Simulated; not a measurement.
# FH₃OSi (SMILES O[SiH2]F): what the fields show

Input

```
crystal:
  periodic: [false, false, false]
  atoms:
    - {symbol: F, position_ang: [-0.699414, -2.155414, 0.457159]}
    - {symbol: O, position_ang: [1.442341, -0.619589, 0.095708]}
    - {symbol: Si, position_ang: [-0.142640, -0.658380, 0.479687]}
    - {symbol: H, position_ang: [1.703418, -0.780538, -0.814665]}
    - {symbol: H, position_ang: [-0.962372, 0.096634, -0.495416]}
    - {symbol: H, position_ang: [-0.245594, -0.150122, 1.858208]}
basis:
  gaussian: {orbitals: def2-TZVPD}
magnetization: {spin_polarized: false, initial_magnetization: 0}
hamiltonian: {xc: pbe0}
output: {forces: true, orbitals: {seedname: orbitals}}
```

Command:

```sh
dft run input.yaml --threads 2 --pin off --max-ram 4350MiB --events-out events.jsonl --progress --plain --runs-dir runs
```

Geometry: r2SCAN-D4/def2-TZVP.

These are results of an electronic-structure code, isolated molecule in a Gaussian basis; Kohn-Sham density functional theory, functional PBE0, not measurements.

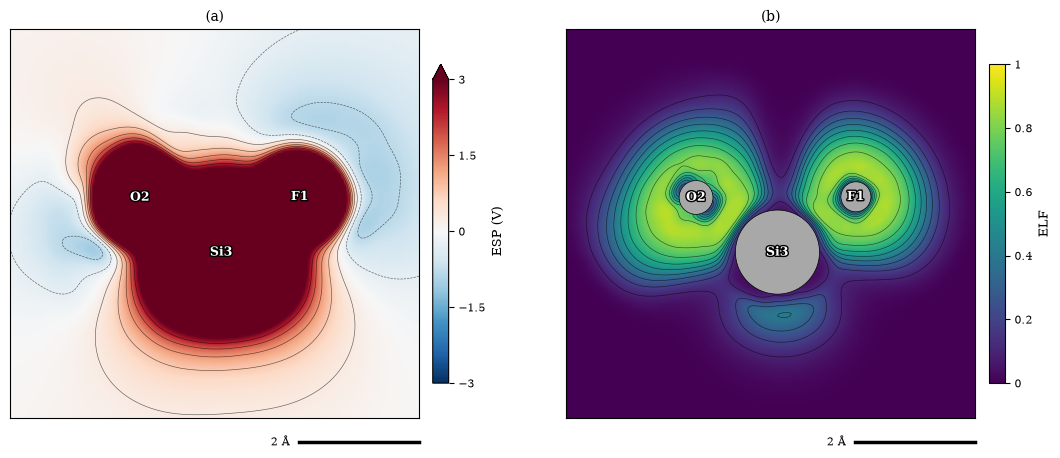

Figure 1. (a) molecular electrostatic potential; (b) ELF on the plane of atoms F1, Si3 and O2. Grey discs cover the atomic cores in the ELF map.

> Describe what can be read from this map.

Atoms in the plane: F, O and Si.
Si–F (1.60 Å): the ELF peaks at about 0.85 in the valence shell of F, 0.6 Å from its nucleus, and is about 0.45 at the midpoint.
Si–O (1.63 Å): the ELF peaks at about 0.85 between the atoms; a shared but strongly polarised pair.
The ELF also peaks beside O2 and F1, away from the bonds: lone-pair regions.
In this plane, outside the dense part of the molecule, the potential is most negative (−1.0 V) near O2.

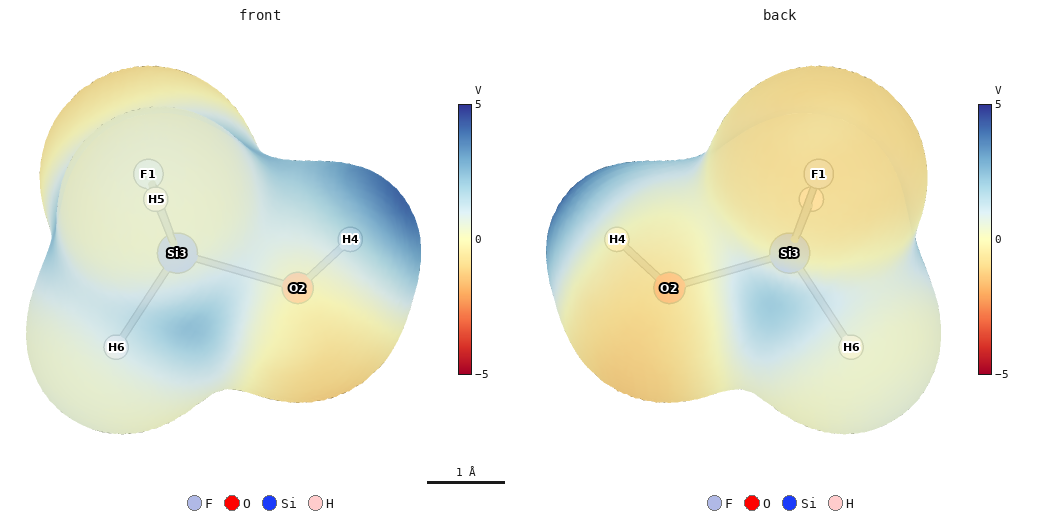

Figure 2. The electrostatic potential painted on the density surface at 0.004 e/bohr³, seen from the front and from behind; red is negative and blue positive.

> Describe the electrostatic potential map.

The most negative region (about −1.2 V) lies over O2, the most positive (about +4.0 V) over H4. O2 is a likely acceptor of a hydrogen bond.

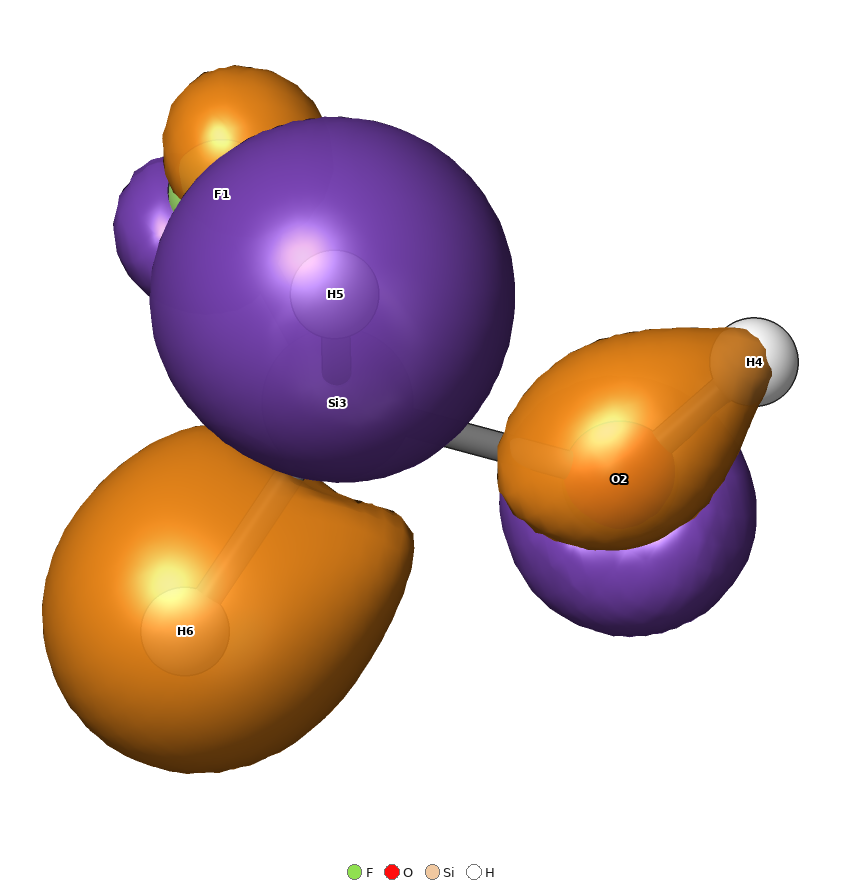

Figure 3. The HOMO at ±0.15 Å⁻³ᐟ² (orange and purple are the two phases), seen across its widest extent.

> Describe this orbital and give its energy.

Its weight (Hirshfeld) is mainly on Si3 (about 30 %), H5 (about 25 %), O2 (about 20 %), H6 (about 15 %) and F1 (about 5 %). Its energy is −9.38 eV.

The run behind this (6 atoms in its input) needed 2.1 s on 2 threads of Arm Neoverse V1. The host was shared, so the time is rough. The program was a development build.
